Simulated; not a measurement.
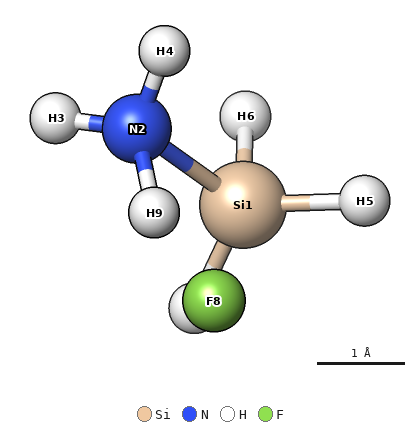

**Figure 1.** The structure as given in the input (ball-and-stick view, seen at a tilt; atoms are numbered from 1 in the order of the input). Bond lengths as drawn: H–N 1.02 to 1.20 Å, H–Si 1.48 to 1.51 Å and N–Si 1.88 Å.

**Molecular dynamics, with input and output: SiNH6F (part 1 of 5)**

The run: molecular dynamics of SiNH6F. Method and program: RKS CAM-B3LYP/def2-SVP.

It belongs to a series of runs on one base structure; here: dynamics from the highest image of the converged band. Figures and captions count atoms from 1; the log counts them from 0 in places.

### The input
```yaml
crystal:
  periodic: [false, false, false]
  atoms:
    - { symbol: Si, position_ang: [0.074328, -0.092358, 0.105224] }
    - { symbol: "N", position_ang: [0.117981, -0.171213, 1.980835] }
    - { symbol: H, position_ang: [-0.792936, -0.248259, 2.433725] }
    - { symbol: H, position_ang: [0.644714, 0.577336, 2.431646] }
    - { symbol: H, position_ang: [1.375916, 0.25341, -0.509247] }
    - { symbol: H, position_ang: [-0.69211, 1.205316, -0.034182] }
    - { symbol: H, position_ang: [-0.857392, -1.065203, -0.508657] }
    - { symbol: F, position_ang: [1.080501, -1.795395, 0.751153] }
    - { symbol: H, position_ang: [0.710001, -1.183834, 1.748803] }
basis:
  gaussian: { orbitals: def2-SVP }
hamiltonian:
  xc: cam_b3lyp
md:
  timestep: 0.5
  n_steps: 200
  ensemble: nve
  temperature: 100.0
  initial_velocities: maxwell_boltzmann
  seed: 7301
```

Run on 2 threads of Arm Neoverse V2, 24 GiB of memory available, shared host.

Launched with:
```bash
dft run input.yaml --threads 2 --pin off --max-ram 3072MiB --backend cpu --events-out ev --progress --plain --runs-dir out
```

### What the program printed
```
Engine: dft, aarch64-unknown-linux-gnu
Functional definition: CAM-B3LYP
  parameter alpha = 0.19
  parameter beta = 0.46
  parameter omega = 0.33/bohr
  parameter ac = 0.81
  exchange = (1 - alpha - beta)*b88_x + beta*b88_x_sr(omega) + alpha*exact_x + beta*exact_x_lr(omega)
  correlation = (1 - ac)*vwn5_c + ac*lyp_c
800 factors; integrals over basis functions are off by at most 4.1e-4 eV
285 factors; integrals over basis functions are off by at most 7.6e-7 eV
mean field evaluation 1: about -12171.5260 eV, gradient 4.6e1 eV
mean field evaluation 2: about -12171.0339 eV, gradient 5.0e1 eV
mean field evaluation 4: about -12175.1860 eV, gradient 1.9e0 eV
mean field evaluation 8: about -12175.1986 eV, gradient 2.6e-2 eV
mean field -12175.19856220 eV, -447.4302945147 hartree, gradient 4.1e-5 eV, S^2 0.000000; 0 other end points of the search recorded, 0 dependent functions left out
the calculation of the forces begins
reference -12175.19867154 eV, -447.4302985331 hartree; 18, 18 occupied and 58, 58 virtual orbitals, 800 factors
md step     0: t =     0.00 fs  T =   100.0 K  F+E_penalty+E_count = -12175.19856220 eV  E_kin = 0.090482 eV  conserved = -12175.10808020 eV  (23 SCF iters)
these checks for a lower state are left out or cut short: starts, cluster_reference, orbital_swaps, neighbouring_geometries, increment
800 factors; integrals over basis functions are off by at most 4.1e-4 eV
285 factors; integrals over basis functions are off by at most 7.5e-7 eV
mean field evaluation 16: about -12175.1900 eV, gradient 1.7e-3 eV
mean field -12175.19656435 eV, -447.4302210951 hartree, gradient 5.3e-5 eV, S^2 0.000000; 0 other end points of the search recorded, 0 dependent functions left out
the calculation of the forces begins
reference -12175.19667379 eV, -447.4302251172 hartree; 18, 18 occupied and 58, 58 virtual orbitals, 800 factors
md step     1: t =     0.50 fs  T =    97.8 K  F+E_penalty+E_count = -12175.19656435 eV  E_kin = 0.088527 eV  conserved = -12175.10803734 eV  (25 SCF iters)
[... from here on the SCF iterations and repeated set-up lines of each step are left out, up to the last step ...]
md step     2: t =     1.00 fs  T =    91.9 K  F+E_penalty+E_count = -12175.19111331 eV  E_kin = 0.083192 eV  conserved = -12175.10792083 eV  (25 SCF iters)
md step     3: t =     1.50 fs  T =    84.3 K  F+E_penalty+E_count = -12175.18402153 eV  E_kin = 0.076242 eV  conserved = -12175.10778003 eV  (25 SCF iters)
md step     4: t =     2.00 fs  T =    77.1 K  F+E_penalty+E_count = -12175.17746693 eV  E_kin = 0.069788 eV  conserved = -12175.10767937 eV  (25 SCF iters)
md step     5: t =     2.50 fs  T =    72.2 K  F+E_penalty+E_count = -12175.17300706 eV  E_kin = 0.065344 eV  conserved = -12175.10766323 eV  (25 SCF iters)
md step     6: t =     3.00 fs  T =    69.8 K  F+E_penalty+E_count = -12175.17089891 eV  E_kin = 0.063168 eV  conserved = -12175.10773102 eV  (25 SCF iters)
md step     7: t =     3.50 fs  T =    68.8 K  F+E_penalty+E_count = -12175.17010587 eV  E_kin = 0.062267 eV  conserved = -12175.10783880 eV  (25 SCF iters)
md step     8: t =     4.00 fs  T =    67.5 K  F+E_penalty+E_count = -12175.16896395 eV  E_kin = 0.061037 eV  conserved = -12175.10792698 eV  (25 SCF iters)
md step     9: t =     4.50 fs  T =    64.3 K  F+E_penalty+E_count = -12175.16609521 eV  E_kin = 0.058142 eV  conserved = -12175.10795299 eV  (25 SCF iters)
md step    10: t =     5.00 fs  T =    58.8 K  F+E_penalty+E_count = -12175.16107865 eV  E_kin = 0.053172 eV  conserved = -12175.10790714 eV  (25 SCF iters)
md step    11: t =     5.50 fs  T =    51.7 K  F+E_penalty+E_count = -12175.15460966 eV  E_kin = 0.046798 eV  conserved = -12175.10781192 eV  (25 SCF iters)
md step    12: t =     6.00 fs  T =    44.7 K  F+E_penalty+E_count = -12175.14815980 eV  E_kin = 0.040451 eV  conserved = -12175.10770878 eV  (23 SCF iters)
md step    13: t =     6.50 fs  T =    39.5 K  F+E_penalty+E_count = -12175.14333899 eV  E_kin = 0.035699 eV  conserved = -12175.10763973 eV  (22 SCF iters)
md step    14: t =     7.00 fs  T =    37.1 K  F+E_penalty+E_count = -12175.14123063 eV  E_kin = 0.033597 eV  conserved = -12175.10763326 eV  (22 SCF iters)
md step    15: t =     7.50 fs  T =    37.8 K  F+E_penalty+E_count = -12175.14193910 eV  E_kin = 0.034245 eV  conserved = -12175.10769440 eV  (22 SCF iters)
md step    16: t =     8.00 fs  T =    40.6 K  F+E_penalty+E_count = -12175.14451277 eV  E_kin = 0.036711 eV  conserved = -12175.10780180 eV  (23 SCF iters)
md step    17: t =     8.50 fs  T =    43.5 K  F+E_penalty+E_count = -12175.14728287 eV  E_kin = 0.039369 eV  conserved = -12175.10791419 eV  (23 SCF iters)
md step    18: t =     9.00 fs  T =    44.8 K  F+E_penalty+E_count = -12175.14851422 eV  E_kin = 0.040530 eV  conserved = -12175.10798444 eV  (25 SCF iters)
md step    19: t =     9.50 fs  T =    43.3 K  F+E_penalty+E_count = -12175.14714108 eV  E_kin = 0.039163 eV  conserved = -12175.10797834 eV  (23 SCF iters)
md step    20: t =    10.00 fs  T =    39.1 K  F+E_penalty+E_count = -12175.14329174 eV  E_kin = 0.035400 eV  conserved = -12175.10789209 eV  (22 SCF iters)
md step    21: t =    10.50 fs  T =    33.8 K  F+E_penalty+E_count = -12175.13833047 eV  E_kin = 0.030570 eV  conserved = -12175.10776044 eV  (22 SCF iters)
md step    22: t =    11.00 fs  T =    29.5 K  F+E_penalty+E_count = -12175.13430677 eV  E_kin = 0.026662 eV  conserved = -12175.10764527 eV  (22 SCF iters)
md step    23: t =    11.50 fs  T =    28.1 K  F+E_penalty+E_count = -12175.13299999 eV  E_kin = 0.025395 eV  conserved = -12175.10760490 eV  (22 SCF iters)
md step    24: t =    12.00 fs  T =    30.3 K  F+E_penalty+E_count = -12175.13503317 eV  E_kin = 0.027374 eV  conserved = -12175.10765951 eV  (21 SCF iters)
md step    25: t =    12.50 fs  T =    35.1 K  F+E_penalty+E_count = -12175.13956654 eV  E_kin = 0.031788 eV  conserved = -12175.10777902 eV  (22 SCF iters)
md step    26: t =    13.00 fs  T =    40.7 K  F+E_penalty+E_count = -12175.14475295 eV  E_kin = 0.036851 eV  conserved = -12175.10790208 eV  (22 SCF iters)
md step    27: t =    13.50 fs  T =    45.0 K  F+E_penalty+E_count = -12175.14867334 eV  E_kin = 0.040702 eV  conserved = -12175.10797161 eV  (22 SCF iters)
md step    28: t =    14.00 fs  T =    46.7 K  F+E_penalty+E_count = -12175.15022120 eV  E_kin = 0.042259 eV  conserved = -12175.10796178 eV  (22 SCF iters)
md step    29: t =    14.50 fs  T =    46.0 K  F+E_penalty+E_count = -12175.14951632 eV  E_kin = 0.041632 eV  conserved = -12175.10788449 eV  (22 SCF iters)
md step    30: t =    15.00 fs  T =    44.2 K  F+E_penalty+E_count = -12175.14773462 eV  E_kin = 0.039956 eV  conserved = -12175.10777845 eV  (22 SCF iters)
md step    31: t =    15.50 fs  T =    42.9 K  F+E_penalty+E_count = -12175.14651160 eV  E_kin = 0.038821 eV  conserved = -12175.10769062 eV  (22 SCF iters)
md step    32: t =    16.00 fs  T =    43.7 K  F+E_penalty+E_count = -12175.14720694 eV  E_kin = 0.039549 eV  conserved = -12175.10765818 eV  (22 SCF iters)
md step    33: t =    16.50 fs  T =    47.1 K  F+E_penalty+E_count = -12175.15032101 eV  E_kin = 0.042626 eV  conserved = -12175.10769494 eV  (22 SCF iters)
md step    34: t =    17.00 fs  T =    52.5 K  F+E_penalty+E_count = -12175.15527530 eV  E_kin = 0.047488 eV  conserved = -12175.10778721 eV  (22 SCF iters)
md step    35: t =    17.50 fs  T =    58.3 K  F+E_penalty+E_count = -12175.16062845 eV  E_kin = 0.052730 eV  conserved = -12175.10789854 eV  (23 SCF iters)
md step    36: t =    18.00 fs  T =    62.6 K  F+E_penalty+E_count = -12175.16464911 eV  E_kin = 0.056666 eV  conserved = -12175.10798316 eV  (22 SCF iters)
md step    37: t =    18.50 fs  T =    64.1 K  F+E_penalty+E_count = -12175.16603765 eV  E_kin = 0.058035 eV  conserved = -12175.10800235 eV  (22 SCF iters)
md step    38: t =    19.00 fs  T =    62.5 K  F+E_penalty+E_count = -12175.16452490 eV  E_kin = 0.056583 eV  conserved = -12175.10794217 eV  (22 SCF iters)
md step    39: t =    19.50 fs  T =    58.9 K  F+E_penalty+E_count = -12175.16107615 eV  E_kin = 0.053252 eV  conserved = -12175.10782421 eV  (22 SCF iters)
md step    40: t =    20.00 fs  T =    55.1 K  F+E_penalty+E_count = -12175.15754083 eV  E_kin = 0.049839 eV  conserved = -12175.10770133 eV  (23 SCF iters)
md step    41: t =    20.50 fs  T =    53.3 K  F+E_penalty+E_count = -12175.15582643 eV  E_kin = 0.048192 eV  conserved = -12175.10763445 eV  (23 SCF iters)
md step    42: t =    21.00 fs  T =    54.5 K  F+E_penalty+E_count = -12175.15696649 eV  E_kin = 0.049308 eV  conserved = -12175.10765818 eV  (23 SCF iters)
md step    43: t =    21.50 fs  T =    58.4 K  F+E_penalty+E_count = -12175.16059536 eV  E_kin = 0.052836 eV  conserved = -12175.10775931 eV  (22 SCF iters)
md step    44: t =    22.00 fs  T =    63.3 K  F+E_penalty+E_count = -12175.16514812 eV  E_kin = 0.057263 eV  conserved = -12175.10788481 eV  (22 SCF iters)
md step    45: t =    22.50 fs  T =    67.1 K  F+E_penalty+E_count = -12175.16866843 eV  E_kin = 0.060695 eV  conserved = -12175.10797320 eV  (22 SCF iters)
md step    46: t =    23.00 fs  T =    68.3 K  F+E_penalty+E_count = -12175.16975632 eV  E_kin = 0.061770 eV  conserved = -12175.10798615 eV  (22 SCF iters)
md step    47: t =    23.50 fs  T =    66.6 K  F+E_penalty+E_count = -12175.16817139 eV  E_kin = 0.060249 eV  conserved = -12175.10792285 eV  (22 SCF iters)
md step    48: t =    24.00 fs  T =    63.0 K  F+E_penalty+E_count = -12175.16486234 eV  E_kin = 0.057048 eV  conserved = -12175.10781449 eV  (22 SCF iters)
md step    49: t =    24.50 fs  T =    59.4 K  F+E_penalty+E_count = -12175.16149709 eV  E_kin = 0.053791 eV  conserved = -12175.10770643 eV  (22 SCF iters)
md step    50: t =    25.00 fs  T =    57.6 K  F+E_penalty+E_count = -12175.15975430 eV  E_kin = 0.052114 eV  conserved = -12175.10763999 eV  (22 SCF iters)
md step    51: t =    25.50 fs  T =    58.6 K  F+E_penalty+E_count = -12175.16067173 eV  E_kin = 0.053034 eV  conserved = -12175.10763805 eV  (23 SCF iters)
md step    52: t =    26.00 fs  T =    62.5 K  F+E_penalty+E_count = -12175.16428358 eV  E_kin = 0.056585 eV  conserved = -12175.10769810 eV  (23 SCF iters)
md step    53: t =    26.50 fs  T =    68.4 K  F+E_penalty+E_count = -12175.16965548 eV  E_kin = 0.061861 eV  conserved = -12175.10779442 eV  (23 SCF iters)
md step    54: t =    27.00 fs  T =    74.5 K  F+E_penalty+E_count = -12175.17528696 eV  E_kin = 0.067399 eV  conserved = -12175.10788832 eV  (25 SCF iters)
md step    55: t =    27.50 fs  T =    79.3 K  F+E_penalty+E_count = -12175.17973268 eV  E_kin = 0.071793 eV  conserved = -12175.10793925 eV  (25 SCF iters)
md step    56: t =    28.00 fs  T =    82.1 K  F+E_penalty+E_count = -12175.18223478 eV  E_kin = 0.074314 eV  conserved = -12175.10792123 eV  (25 SCF iters)
md step    57: t =    28.50 fs  T =    83.2 K  F+E_penalty+E_count = -12175.18312073 eV  E_kin = 0.075285 eV  conserved = -12175.10783606 eV  (25 SCF iters)
md step    58: t =    29.00 fs  T =    84.0 K  F+E_penalty+E_count = -12175.18375947 eV  E_kin = 0.076041 eV  conserved = -12175.10771892 eV  (25 SCF iters)
md step    59: t =    29.50 fs  T =    86.6 K  F+E_penalty+E_count = -12175.18600295 eV  E_kin = 0.078375 eV  conserved = -12175.10762766 eV  (25 SCF iters)
md step    60: t =    30.00 fs  T =    92.5 K  F+E_penalty+E_count = -12175.19129379 eV  E_kin = 0.083679 eV  conserved = -12175.10761446 eV  (23 SCF iters)
md step    61: t =    30.50 fs  T =   101.9 K  F+E_penalty+E_count = -12175.19987367 eV  E_kin = 0.092179 eV  conserved = -12175.10769477 eV  (24 SCF iters)
md step    62: t =    31.00 fs  T =   113.5 K  F+E_penalty+E_count = -12175.21055559 eV  E_kin = 0.102720 eV  conserved = -12175.10783596 eV  (24 SCF iters)
md step    63: t =    31.50 fs  T =   125.2 K  F+E_penalty+E_count = -12175.22122567 eV  E_kin = 0.113250 eV  conserved = -12175.10797531 eV  (24 SCF iters)
md step    64: t =    32.00 fs  T =   134.6 K  F+E_penalty+E_count = -12175.22980475 eV  E_kin = 0.121751 eV  conserved = -12175.10805365 eV  (24 SCF iters)
md step    65: t =    32.50 fs  T =   140.5 K  F+E_penalty+E_count = -12175.23516065 eV  E_kin = 0.127118 eV  conserved = -12175.10804216 eV  (24 SCF iters)
md step    66: t =    33.00 fs  T =   143.2 K  F+E_penalty+E_count = -12175.23755673 eV  E_kin = 0.129606 eV  conserved = -12175.10795113 eV  (25 SCF iters)
md step    67: t =    33.50 fs  T =   144.4 K  F+E_penalty+E_count = -12175.23850496 eV  E_kin = 0.130687 eV  conserved = -12175.10781775 eV  (25 SCF iters)
md step    68: t =    34.00 fs  T =   146.4 K  F+E_penalty+E_count = -12175.24016792 eV  E_kin = 0.132476 eV  conserved = -12175.10769239 eV  (25 SCF iters)
md step    69: t =    34.50 fs  T =   151.3 K  F+E_penalty+E_count = -12175.24456229 eV  E_kin = 0.136942 eV  conserved = -12175.10762002 eV  (25 SCF iters)
md step    70: t =    35.00 fs  T =   160.5 K  F+E_penalty+E_count = -12175.25284391 eV  E_kin = 0.145216 eV  conserved = -12175.10762760 eV  (25 SCF iters)
md step    71: t =    35.50 fs  T =   173.7 K  F+E_penalty+E_count = -12175.26488954 eV  E_kin = 0.157174 eV  conserved = -12175.10771552 eV  (25 SCF iters)
md step    72: t =    36.00 fs  T =   189.5 K  F+E_penalty+E_count = -12175.27930893 eV  E_kin = 0.171454 eV  conserved = -12175.10785521 eV  (25 SCF iters)
md step    73: t =    36.50 fs  T =   205.5 K  F+E_penalty+E_count = -12175.29391089 eV  E_kin = 0.185915 eV  conserved = -12175.10799633 eV  (25 SCF iters)
md step    74: t =    37.00 fs  T =   219.3 K  F+E_penalty+E_count = -12175.30650312 eV  E_kin = 0.198420 eV  conserved = -12175.10808360 eV  (25 SCF iters)
md step    75: t =    37.50 fs  T =   229.5 K  F+E_penalty+E_count = -12175.31575103 eV  E_kin = 0.207671 eV  conserved = -12175.10808009 eV  (25 SCF iters)
md step    76: t =    38.00 fs  T =   236.2 K  F+E_penalty+E_count = -12175.32172675 eV  E_kin = 0.213737 eV  conserved = -12175.10798950 eV  (25 SCF iters)
md step    77: t =    38.50 fs  T =   240.9 K  F+E_penalty+E_count = -12175.32583840 eV  E_kin = 0.217981 eV  conserved = -12175.10785773 eV  (25 SCF iters)
md step    78: t =    39.00 fs  T =   245.8 K  F+E_penalty+E_count = -12175.33011824 eV  E_kin = 0.222368 eV  conserved = -12175.10775064 eV  (25 SCF iters)
md step    79: t =    39.50 fs  T =   252.5 K  F+E_penalty+E_count = -12175.33622205 eV  E_kin = 0.228507 eV  conserved = -12175.10771483 eV  (24 SCF iters)
md step    80: t =    40.00 fs  T =   261.9 K  F+E_penalty+E_count = -12175.34471648 eV  E_kin = 0.236965 eV  conserved = -12175.10775186 eV  (22 SCF iters)
md step    81: t =    40.50 fs  T =   273.2 K  F+E_penalty+E_count = -12175.35505181 eV  E_kin = 0.247230 eV  conserved = -12175.10782186 eV  (22 SCF iters)
md step    82: t =    41.00 fs  T =   285.5 K  F+E_penalty+E_count = -12175.36615743 eV  E_kin = 0.258282 eV  conserved = -12175.10787517 eV  (25 SCF iters)
md step    83: t =    41.50 fs  T =   297.6 K  F+E_penalty+E_count = -12175.37719610 eV  E_kin = 0.269311 eV  conserved = -12175.10788520 eV  (25 SCF iters)
md step    84: t =    42.00 fs  T =   309.6 K  F+E_penalty+E_count = -12175.38798378 eV  E_kin = 0.280123 eV  conserved = -12175.10786076 eV  (25 SCF iters)
md step    85: t =    42.50 fs  T =   321.7 K  F+E_penalty+E_count = -12175.39887588 eV  E_kin = 0.291040 eV  conserved = -12175.10783565 eV  (25 SCF iters)
md step    86: t =    43.00 fs  T =   334.2 K  F+E_penalty+E_count = -12175.41027442 eV  E_kin = 0.302431 eV  conserved = -12175.10784334 eV  (25 SCF iters)
md step    87: t =    43.50 fs  T =   347.3 K  F+E_penalty+E_count = -12175.42212556 eV  E_kin = 0.314231 eV  conserved = -12175.10789411 eV  (25 SCF iters)
md step    88: t =    44.00 fs  T =   360.1 K  F+E_penalty+E_count = -12175.43376090 eV  E_kin = 0.325796 eV  conserved = -12175.10796509 eV  (25 SCF iters)
md step    89: t =    44.50 fs  T =   371.6 K  F+E_penalty+E_count = -12175.44423032 eV  E_kin = 0.336219 eV  conserved = -12175.10801175 eV  (25 SCF iters)
md step    90: t =    45.00 fs  T =   381.2 K  F+E_penalty+E_count = -12175.45294890 eV  E_kin = 0.344951 eV  conserved = -12175.10799815 eV  (25 SCF iters)
md step    91: t =    45.50 fs  T =   389.3 K  F+E_penalty+E_count = -12175.46021172 eV  E_kin = 0.352285 eV  conserved = -12175.10792690 eV  (25 SCF iters)
md step    92: t =    46.00 fs  T =   397.1 K  F+E_penalty+E_count = -12175.46714510 eV  E_kin = 0.359303 eV  conserved = -12175.10784215 eV  (25 SCF iters)
md step    93: t =    46.50 fs  T =   405.9 K  F+E_penalty+E_count = -12175.47506124 eV  E_kin = 0.367265 eV  conserved = -12175.10779627 eV  (25 SCF iters)
md step    94: t =    47.00 fs  T =   416.5 K  F+E_penalty+E_count = -12175.48469401 eV  E_kin = 0.376885 eV  conserved = -12175.10780929 eV  (24 SCF iters)
md step    95: t =    47.50 fs  T =   428.8 K  F+E_penalty+E_count = -12175.49588979 eV  E_kin = 0.388028 eV  conserved = -12175.10786195 eV  (25 SCF iters)
md step    96: t =    48.00 fs  T =   442.0 K  F+E_penalty+E_count = -12175.50785691 eV  E_kin = 0.399932 eV  conserved = -12175.10792538 eV  (25 SCF iters)
md step    97: t =    48.50 fs  T =   454.9 K  F+E_penalty+E_count = -12175.51957919 eV  E_kin = 0.411593 eV  conserved = -12175.10798583 eV  (25 SCF iters)
md step    98: t =    49.00 fs  T =   466.4 K  F+E_penalty+E_count = -12175.53004932 eV  E_kin = 0.422010 eV  conserved = -12175.10803887 eV  (25 SCF iters)
md step    99: t =    49.50 fs  T =   475.6 K  F+E_penalty+E_count = -12175.53838415 eV  E_kin = 0.430313 eV  conserved = -12175.10807143 eV  (24 SCF iters)
md step   100: t =    50.00 fs  T =   481.9 K  F+E_penalty+E_count = -12175.54405361 eV  E_kin = 0.435993 eV  conserved = -12175.10806051 eV  (25 SCF iters)
md step   101: t =    50.50 fs  T =   485.4 K  F+E_penalty+E_count = -12175.54723087 eV  E_kin = 0.439240 eV  conserved = -12175.10799128 eV  (25 SCF iters)
md step   102: t =    51.00 fs  T =   487.5 K  F+E_penalty+E_count = -12175.54900491 eV  E_kin = 0.441131 eV  conserved = -12175.10787434 eV  (25 SCF iters)
md step   103: t =    51.50 fs  T =   490.1 K  F+E_penalty+E_count = -12175.55120189 eV  E_kin = 0.443454 eV  conserved = -12175.10774763 eV  (25 SCF iters)
md step   104: t =    52.00 fs  T =   495.3 K  F+E_penalty+E_count = -12175.55578889 eV  E_kin = 0.448127 eV  conserved = -12175.10766228 eV  (25 SCF iters)
md step   105: t =    52.50 fs  T =   504.4 K  F+E_penalty+E_count = -12175.56407693 eV  E_kin = 0.456416 eV  conserved = -12175.10766134 eV  (25 SCF iters)
md step   106: t =    53.00 fs  T =   517.6 K  F+E_penalty+E_count = -12175.57605699 eV  E_kin = 0.468297 eV  conserved = -12175.10776031 eV  (25 SCF iters)
md step   107: t =    53.50 fs  T =   533.0 K  F+E_penalty+E_count = -12175.59017310 eV  E_kin = 0.482237 eV  conserved = -12175.10793629 eV  (25 SCF iters)
md step   108: t =    54.00 fs  T =   547.7 K  F+E_penalty+E_count = -12175.60370062 eV  E_kin = 0.495572 eV  conserved = -12175.10812906 eV  (25 SCF iters)
md step   109: t =    54.50 fs  T =   558.6 K  F+E_penalty+E_count = -12175.61370079 eV  E_kin = 0.505444 eV  conserved = -12175.10825705 eV  (25 SCF iters)
md step   110: t =    55.00 fs  T =   563.7 K  F+E_penalty+E_count = -12175.61828628 eV  E_kin = 0.510037 eV  conserved = -12175.10824913 eV  (25 SCF iters)
```

Timing: the CAM-B3LYP/def2-SVP dynamics run behind this (9 atoms in its input) took 3.5 min on 2 threads of Arm Neoverse V2. The machine was shared with other jobs. The program was a development build.
